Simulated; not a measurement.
# Where S sits on Au(110)

S atoms on one face of an Au(110) slab of five planes, one for every four atoms of the outermost plane. The atoms were relaxed with PBE with D3(BJ) dispersion. Deeper planes are drawn paler.

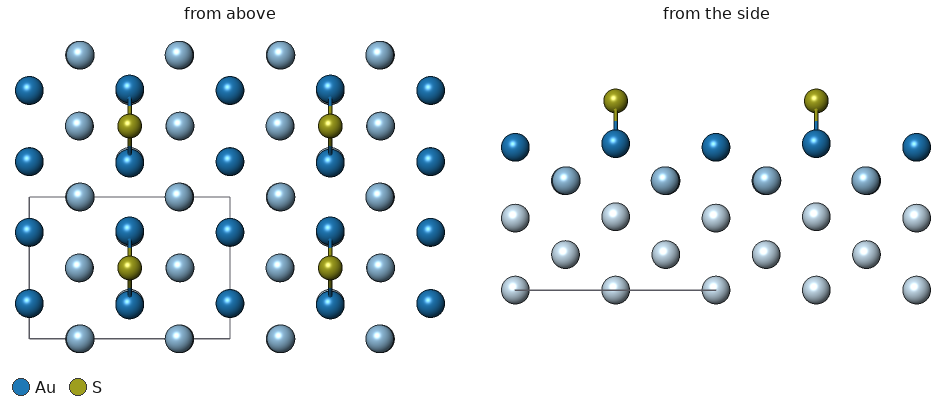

Each S sits on a bridge between two atoms, 1.81 Å above the outermost plane of Au, with S–Au distances of 2.30 Å. Whether another site would be lower in energy isn't told by this run.

The run (relaxation of atoms and DOS, PBE-D3(BJ), Au20S, 21 atoms, k-mesh 4×5×1, cutoff 420 eV) took 7.8 min on 4 threads of Arm Neoverse V2, shared host.
